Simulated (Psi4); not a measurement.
# BCl₂ (charge +1): frequency calculation

The run: frequency calculation of BCl₂, charge +1. Method and program: TPSS/3-21G, RKS (Psi4 1.11).

The geometry was optimised with TPSS/3-21G.

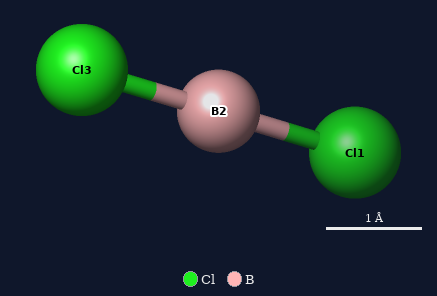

Figure 1. The structure (ball-and-stick view, seen at a tilt; atoms are numbered from 1 in the order of the input). Bond lengths as drawn: B–Cl 1.64 Å.

**Input file (run.py)**
```python
import numpy as np
from ase.calculators.psi4 import Psi4
from ase.io import read
from ase.vibrations import Vibrations

a = read('bcl2.xyz')
calc = Psi4(atoms=a, method='tpss', basis='3-21G', memory='1600MB', num_threads=1, charge=1, multiplicity=1, label='bcl2', reference='rks')
a.calc = calc

vib = Vibrations(a, delta=0.01)
vib.run()
vib.summary()
```

**File bcl2.xyz**
```
3
BCl2
Cl    -1.293305     0.800678    -0.617503
B      0.000243     0.000635     0.000199
Cl     1.292721    -0.801810     0.617054
```

Launched with:
```bash
python run.py
```

**Output**
```
gradient() will perform analytic gradient computation.

   => Loading Basis Set <=

    Name: 3-21G
    Role: ORBITAL
    Keyword: BASIS

         ---------------------------------------------------------
                                   SCF
                              RKS Reference
                        1 Threads,   1525 MiB Core
         ---------------------------------------------------------

  ==> Geometry <==

    Molecular point group: c1
    Full point group: C1

    Geometry (in Angstrom), charge = 1, multiplicity = 1:

       Center              X                  Y                   Z               Mass
    ------------   -----------------  -----------------  -----------------  -----------------
         CL          -1.293085763383     0.801080656405    -0.621656067059    34.968852682000
         B            0.000462236617     0.001037656405    -0.003954067059    11.009305360000
         CL           1.292940236617    -0.801407343595     0.622900932941    34.968852682000

  Running in c1 symmetry.

  Rotational constants: A =  92920.33070  B =      0.08924  C =      0.08924 [cm^-1]
  Rotational constants: A = 2785681433.75571  B =   2675.24930  C =   2675.24673 [MHz]
  Nuclear repulsion =  101.262938400370672

  Charge       = 1
  Multiplicity = 1
  Electrons    = 38
  Nalpha       = 19
  Nbeta        = 19

  ==> Algorithm <==

  SCF Algorithm Type is DF.
  DIIS enabled.
  MOM disabled.
  Fractional occupation disabled.
  Guess Type is SAD.
  Energy threshold   = 1.00e-08
  Density threshold  = 1.00e-08
  Integral threshold = 1.00e-12

  ==> Primary Basis <==

  Basis Set: 3-21G
    Blend: 3-21G
    Number of shells: 19
    Number of basis functions: 35
    Number of Cartesian functions: 35
    Spherical Harmonics?: false
    Max angular momentum: 1

  ==> DFT Potential <==

   => LibXC <=

    Version 7.1.2

   => Composite Functional: TPSS <=

    TPSS Meta-GGA XC Functional

    Deriv               =              1
    GGA                 =           TRUE
    Meta                =           TRUE

    Exchange Hybrid     =          FALSE
    MP2 Hybrid          =          FALSE

   => Exchange Functionals <=

    1.0000   XC_MGGA_X_TPSS

   => Correlation Functionals <=

    1.0000   XC_MGGA_C_TPSS

   => LibXC Density Thresholds  <==

    XC_MGGA_C_TPSS:  1.00E-15
    XC_MGGA_X_TPSS:  1.00E-15

   => Molecular Quadrature <=

    Radial Scheme          =       TREUTLER
    Pruning Scheme         =           NONE
    Nuclear Scheme         =       TREUTLER

    Blocking Scheme        =         OCTREE
    BS radius alpha        =              1
    Pruning alpha          =              1
    Radial Points          =             75
    Spherical Points       =            302
    Total Points           =          61590
    Total Blocks           =            536
    Max Points             =            253
    Max Functions          =             30
    Weights Tolerance      =       1.00E-15

   => Loading Basis Set <=

    Name: (3-21G AUX)
    Role: JKFIT
    Keyword: DF_BASIS_SCF

  ==> Integral Setup <==

  DFHelper Memory: AOs need 0.005 GiB; user supplied 0.999 GiB.
  SCF_SUBTYPE=INCORE selected. In-core MEM_DF algorithm will be used.
  Using in-core AOs.

  ==> MemDFJK: Density-Fitted J/K Matrices <==

    J tasked:                   Yes
    K tasked:                    No
    wK tasked:                   No
    Memory [MiB]:              1022
    Algorithm:                 Core
    Schwarz Cutoff:           1E-12
    Mask sparsity (%):       4.4082
    Fitting Condition:        1E-10

   => Auxiliary Basis Set <=

  Basis Set: (3-21G AUX)
    Blend: DEF2-UNIVERSAL-JKFIT
    Number of shells: 101
    Number of basis functions: 399
    Number of Cartesian functions: 399
    Spherical Harmonics?: false
    Max angular momentum: 4

  Cached 100.0% of DFT collocation blocks in 0.119 [GiB].

  Minimum eigenvalue in the overlap matrix is 4.7469219540E-03.
  Reciprocal condition number of the overlap matrix is 1.4418682450E-03.
    Using symmetric orthogonalization.

  ==> Pre-Iterations <==

  SCF Guess: Superposition of Atomic Densities via on-the-fly atomic UHF (no occupation information).

   -------------------------
    Irrep   Nso     Nmo
   -------------------------
     A         35      35
   -------------------------
    Total      35      35
   -------------------------

  ==> Iterations <==

                           Total Energy        Delta E     RMS |[F,P]|

   @DF-RKS iter SAD:  -940.85108529678143   -9.40851e+02   0.00000e+00
   @DF-RKS iter   1:  -940.40709775436721    4.43988e-01   3.86371e-03 DIIS/ADIIS
   @DF-RKS iter   2:  -940.36407710802155    4.30206e-02   8.54659e-03 DIIS/ADIIS
   @DF-RKS iter   3:  -940.41784003116663   -5.37629e-02   1.76208e-04 DIIS/ADIIS
   @DF-RKS iter   4:  -940.41785738397562   -1.73528e-05   6.36363e-05 DIIS
   @DF-RKS iter   5:  -940.41785976398057   -2.38000e-06   3.74548e-05 DIIS
   @DF-RKS iter   6:  -940.41786096982605   -1.20585e-06   3.98829e-06 DIIS
   @DF-RKS iter   7:  -940.41786098327816   -1.34521e-08   1.06660e-07 DIIS
   @DF-RKS iter   8:  -940.41786098328646   -8.29914e-12   1.23753e-08 DIIS
   @DF-RKS iter   9:  -940.41786098328760   -1.13687e-12   5.40895e-10 DIIS
  Energy and wave function converged.

  ==> Post-Iterations <==

   Electrons on quadrature grid:
      Ntotal   =   37.9999920306 ; deviation = -7.969e-06

    Orbital Energies [Eh]
    ---------------------

    Doubly Occupied:

       1A   -100.618913     2A   -100.618112     3A     -9.506672
       4A     -9.504266     5A     -7.291910     6A     -7.291222
       7A     -7.282343     8A     -7.282343     9A     -7.281673
      10A     -7.281673    11A     -6.997068    12A     -1.128716
      13A     -1.118751    14A     -0.744239    15A     -0.703894
      16A     -0.644573    17A     -0.644573    18A     -0.591095
      19A     -0.591095

    Virtual:

      20A     -0.352396    21A     -0.352387    22A     -0.292673
      23A     -0.007424    24A      0.099558    25A      0.144236
      26A      0.144236    27A      0.245138    28A      0.300746
      29A      0.319054    30A      0.319055    31A      0.378799
      32A      0.393270    33A      0.393271    34A      0.574044
      35A      0.756936

    Final Occupation by Irrep:
              A
    DOCC [    19 ]
    NA   [    19 ]
    NB   [    19 ]

  @DF-RKS Final Energy:  -940.41786098328760

   => Energetics <=

    Nuclear Repulsion Energy =            101.2629384003706718
    One-Electron Energy =               -1488.1671989644712539
    Two-Electron Energy =                 506.6346436119820282
    DFT Exchange-Correlation Energy =     -60.1482440311688933
    Empirical Dispersion Energy =           0.0000000000000000
    VV10 Nonlocal Energy =                  0.0000000000000000
    Total Energy =                       -940.4178609832875964

Computation Completed

Properties will be evaluated at   0.000000,   0.000000,   0.000000 [a0]

Properties computed using the SCF density matrix

 Multipole Moments:

 ------------------------------------------------------------------------------------
     Multipole            Electronic (a.u.)      Nuclear  (a.u.)        Total (a.u.)
 ------------------------------------------------------------------------------------

 L = 1.  Multiply by 2.5417464519 to convert [e a0] to [Debye]
 Dipole X            :         -0.0036842           -0.0003076           -0.0039917
 Dipole Y            :          0.0042475           -0.0006905            0.0035570
 Dipole Z            :         -0.0079696            0.0026312           -0.0053384
 Magnitude           :                                                    0.0075554

 ------------------------------------------------------------------------------------

	total time  =          4 seconds =       0.07 minutes

         ------------------------------------------------------------
                                   SCF GRAD
         ------------------------------------------------------------

  ==> Geometry <==

    Molecular point group: c1
    Full point group: C1

    Geometry (in Angstrom), charge = 1, multiplicity = 1:

       Center              X                  Y                   Z               Mass
    ------------   -----------------  -----------------  -----------------  -----------------
         CL          -1.293085763383     0.801080656405    -0.621656067059    34.968852682000
         B            0.000462236617     0.001037656405    -0.003954067059    11.009305360000
         CL           1.292940236617    -0.801407343595     0.622900932941    34.968852682000

  Nuclear repulsion =  101.262938400370672

  ==> Basis Set <==

  Basis Set: 3-21G
    Blend: 3-21G
    Number of shells: 19
    Number of basis functions: 35
    Number of Cartesian functions: 35
    Spherical Harmonics?: false
    Max angular momentum: 1

  ==> DFJKGrad: Density-Fitted SCF Gradients <==

    Gradient:                    1
    J tasked:                  Yes
    K tasked:                   No
    wK tasked:                  No
    Integrals threads:           1
    Memory [MiB]:             1144
    Schwarz Cutoff:          1E-12
    Fitting Condition:       1E-10

   => Auxiliary Basis Set <=

  Basis Set: (3-21G AUX)
    Blend: DEF2-UNIVERSAL-JKFIT
    Number of shells: 101
    Number of basis functions: 399
    Number of Cartesian functions: 399
    Spherical Harmonics?: false
    Max angular momentum: 4

  ==> DFT Potential <==

   => LibXC <=

    Version 7.1.2

   => Composite Functional: TPSS <=

    TPSS Meta-GGA XC Functional

    Deriv               =              1
    GGA                 =           TRUE
    Meta                =           TRUE

    Exchange Hybrid     =          FALSE
    MP2 Hybrid          =          FALSE

   => Exchange Functionals <=

    1.0000   XC_MGGA_X_TPSS

   => Correlation Functionals <=

    1.0000   XC_MGGA_C_TPSS

   => LibXC Density Thresholds  <==

    XC_MGGA_C_TPSS:  1.00E-15
    XC_MGGA_X_TPSS:  1.00E-15

   => Molecular Quadrature <=

    Radial Scheme          =       TREUTLER
    Pruning Scheme         =           NONE
    Nuclear Scheme         =       TREUTLER

    Blocking Scheme        =         OCTREE
    BS radius alpha        =              1
    Pruning alpha          =              1
    Radial Points          =             75
    Spherical Points       =            302
    Total Points           =          61590
    Total Blocks           =            536
    Max Points             =            253
    Max Functions          =             30
    Weights Tolerance      =       1.00E-15

  -Total Gradient:
     Atom            X                  Y                   Z
    ------   -----------------  -----------------  -----------------
       1        0.000002929427    -0.000073994527     0.000229079377
       2       -0.001798263367     0.001261046721    -0.001328192800
       3        0.001801402937    -0.001190624147     0.001101438559

	total time  =          0 seconds =       0.00 minutes
```

**Standard output**
```
---------------------
  #    meV     cm^-1
---------------------
  0    0.9i      7.3i
  1    0.8i      6.4i
  2    0.1       0.5
  3    0.1       1.0
  4    0.2       1.6
  5   46.6     375.5
  6   46.6     375.6
  7   64.7     521.7
  8  175.9    1418.4
---------------------
Zero-point energy: 0.167 eV
```

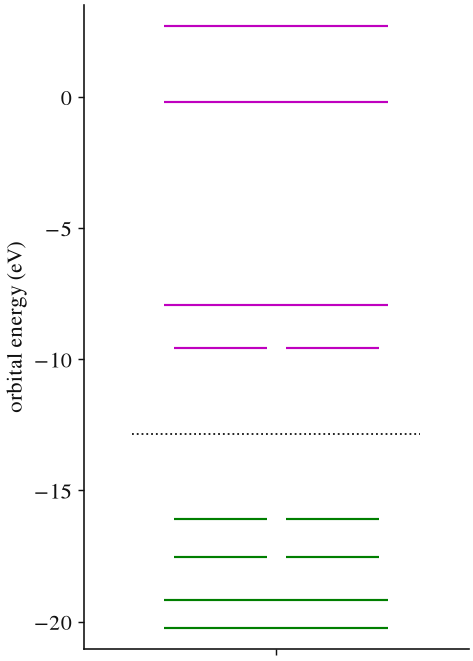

Figure 2. Orbital energies near the frontier; the dotted line parts filled from empty levels, and levels within 0.02 eV of each other stand side by side. Highest filled −16.09 eV, lowest empty −9.58 eV, 6.51 eV apart.

**Results in brief**

| quantity | value |
| --- | --- |
| outcome | converged |
| total energy | −940.417873 hartree |
| basis functions | 35 |
| HOMO | −16.09 eV |
| LUMO | −9.58 eV |
| hardware | 1 thread of Intel Xeon @ 2.50GHz (Skylake/Cascade Lake), 16 GiB of memory available, shared host |
| wall time | 80 s |
| peak memory | 0.53 GiB |
